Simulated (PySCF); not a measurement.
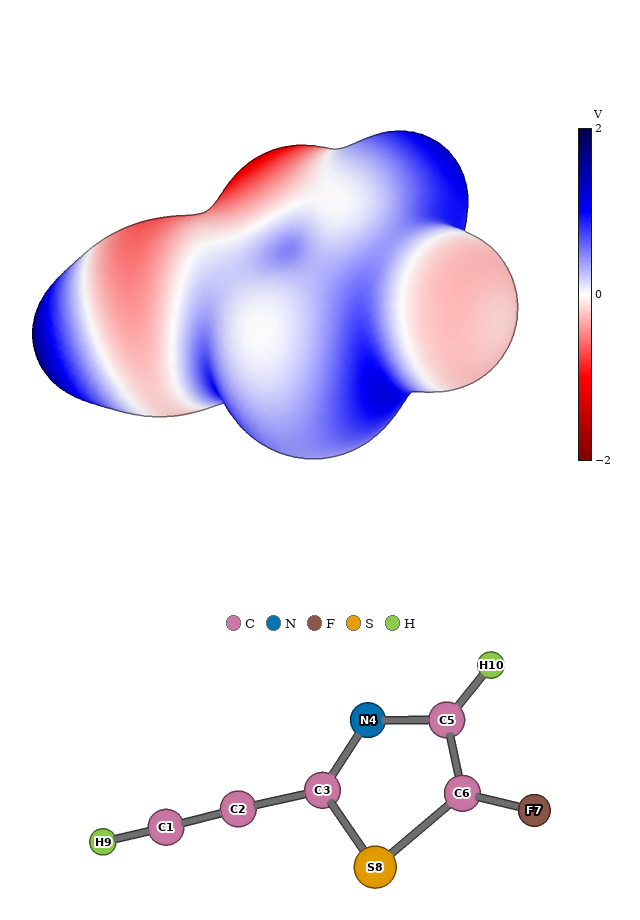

Figure. C5H2FNS. The molecular electrostatic potential painted on the density surface at 0.002 e/bohr³, seen at a tilt; red is negative and blue positive. The bare structure is drawn below in the same view.

Geometry: GFN2-xTB.

The calculation used PySCF, PBE0/pcSseg-1, SCF density, gas phase, non-relativistic.

```xyz
10

C     3.0614    0.1080    0.1975
C     1.8639    0.0386    0.1207
C     0.4695    0.0047    0.0288
N    -0.2586   -1.0574    0.0183
C    -1.5726   -0.7891   -0.0790
C    -1.8640    0.5397   -0.1455
F    -3.0708    1.0858   -0.2436
S    -0.4413    1.5211   -0.0866
H     4.1078    0.1442    0.2651
H    -2.2865   -1.5910   -0.0984
```

Q: Describe the electrostatic potential map.

A: The most negative region (about −1.6 V, or −37 kcal/mol for a unit charge) lies over N4, the most positive (about +1.8 V, or +42 kcal/mol for a unit charge) over H9. N4 is a likely acceptor of a hydrogen bond.

Q: What dipole moment does the calculation give?

A: Its dipole moment is 1.11 D.

Run time: the PBE0/pcSseg-1 NMR shielding run behind this (10 atoms in its input) took 17 s of wall time on one thread of Arm Neoverse V2, with a peak memory of 0.72 GiB. The host was shared, so the time is rough.
